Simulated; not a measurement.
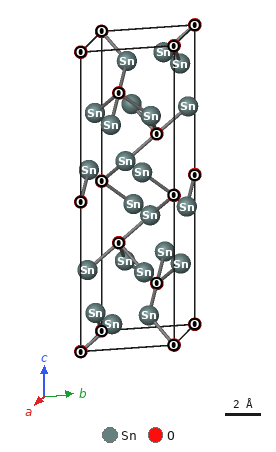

Starting structure of a crystal of Sn₃O (a generated structure, set up in R-3c). A ball-and-stick model of the conventional cell (3 times the calculation's cell), seen slightly off an axis. Lengths and directions refer to the drawn axes.

Case: relaxed again at 5 GPa on a finer mesh.

Theory: DFT PBEsol, scalar-relativistic, plane waves, PAW.

The input:
```yaml
crystal:
  lattice:
    - [2.8151206888, 1.6253106874, 5.8785760709]
    - [-2.8151206888, 1.6253106874, 5.8785760709]
    - [0.0, -3.250621375, 5.8785760708]
  atoms:
    - { symbol: Sn, position: [0.0715457057, 0.4284542943, 0.75] }
    - { symbol: Sn, position: [0.75, 0.0715457057, 0.4284542943] }
    - { symbol: Sn, position: [0.4284542943, 0.75, 0.0715457057] }
    - { symbol: Sn, position: [0.9284542943, 0.5715457057, 0.25] }
    - { symbol: Sn, position: [0.25, 0.9284542943, 0.5715457057] }
    - { symbol: Sn, position: [0.5715457057, 0.25, 0.9284542943] }
    - { symbol: O, position: [0.5, 0.5, 0.5] }
    - { symbol: O, position: [0.0, 0.0, 0.0] }
basis:
  ecutwfc: 420
kpoints:
  mp_grid: { grid: [12, 12, 12] }
hamiltonian:
  xc: pbesol
scf:
  occupations: { method: fermi_dirac, width: 0.15 }
output:
  forces: true
  stress: true
  eigenvalues: true
relax:
  adjacent_minimum: "off"
  f_tol: 0.001
  max_steps: 60
  cell: { stress_tol: 0.02, p_target: 5.0 }
```

Command:
```bash
dft run input.yaml --threads 2 --pin off --max-ram 6144MiB --backend cpu --events-out ev --progress --plain --runs-dir out
```

### Predict the outcome.

The largest moves relative to the cell, 0.005 Å, are those of Sn1, Sn2, Sn3, Sn4, Sn5 and Sn6. Sn3 goes along [1 1 0]. O stays in place. The drawn cell changes at constant volume: a = b 5.630 → 5.655 Å (+0.4 %), c 17.636 → 17.476 Å (−0.9 %). The space group stays R-3c (No. 167). The energy rises by 0.1 meV per atom in 5 accepted moves (8 points after the start). With the target pressure of 5 GPa, the enthalpy E + pV changes by −0.1 meV per atom. Largest force component: 0.0076 eV/Å at the start, under 0.0001 eV/Å at the end. Pressure: 5.02 GPa at the start and 5.00 GPa at the end. The line search rejected the trial step at point 1 of the run. At 2 points the geometry stayed and the basis and grid were re-selected for the new cell (energy shift of less than 0.05 meV per atom at most each time).

The structure at the end:

```xyz
8
Lattice="2.8273 1.6324 5.8254 -2.8273 1.6324 5.8254 0.0000 -3.2647 5.8254" Properties=species:S:1:pos:R:3 pbc="T T T"
Sn   -1.0137   -1.6324    7.2818
Sn    1.9205   -0.0617    7.2818
Sn   -0.9068    1.6941    7.2818
Sn    1.0137    1.6324   10.1945
Sn   -1.9205    0.0617   10.1945
Sn    0.9068   -1.6941   10.1945
O     0.0000    0.0000    8.7382
O     0.0000    3.2647   11.6509
```

The end point in the same view:

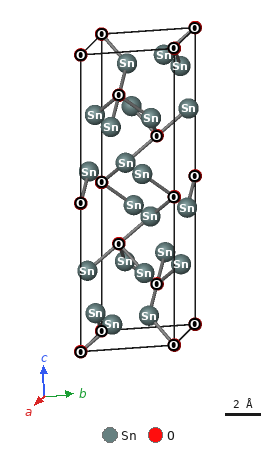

Cost: the PBEsol cell relaxation behind this (8 atoms in its input) took 7.7 min (wall time) on 2 threads of Arm Neoverse V2, with a peak memory of 1.4 GiB. The host was shared, and the program was a development build.
